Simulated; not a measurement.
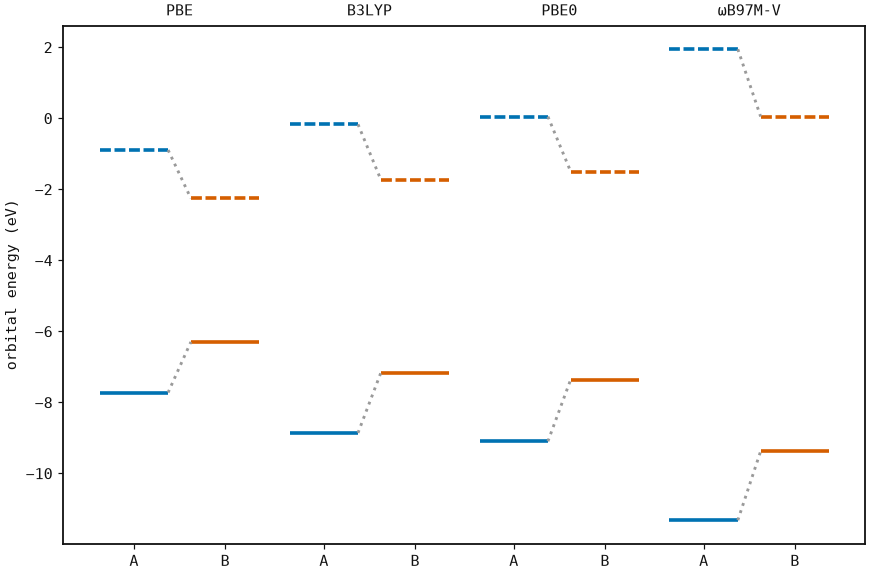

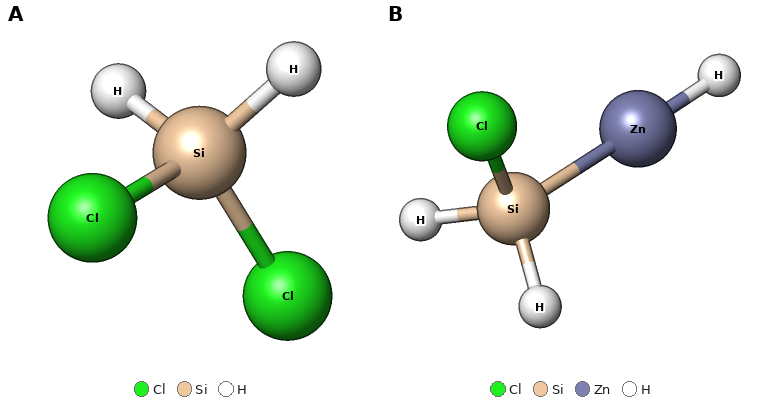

One change: A, SiH₂Cl₂ (SMILES Cl[SiH2]Cl), becomes B, ZnSiH₃Cl (SMILES Cl[SiH2][ZnH]). Cl on Si is replaced by ZnH. HOMO (solid) and LUMO (dashed) computed in def2-TZVPP at PBE0-D4/def2-TZVP geometries, both minima by their frequencies, gas phase. Empty levels above zero depend strongly on the basis.

Q: What does the change do to HOMO and LUMO?

A: PBE: the HOMO rises by 1.43 eV, the LUMO falls by 1.36 eV, and the separation goes from 6.83 to 4.04 eV. B3LYP: the HOMO rises by 1.69 eV, the LUMO falls by 1.56 eV, and the separation goes from 8.69 to 5.44 eV. PBE0: the HOMO rises by 1.74 eV, the LUMO falls by 1.55 eV, and the separation goes from 9.15 to 5.85 eV. ωB97M-V: the HOMO rises by 1.94 eV, the LUMO falls by 1.90 eV, and the separation goes from 13.26 to 9.43 eV.

Q: Do the functionals agree on the effect?

A: They agree on the direction for both levels; the HOMO shift lies between 1.43 and 1.94 eV and the LUMO shift between −1.90 and −1.36 eV, while the separations themselves differ by up to 6.4 eV between functionals.
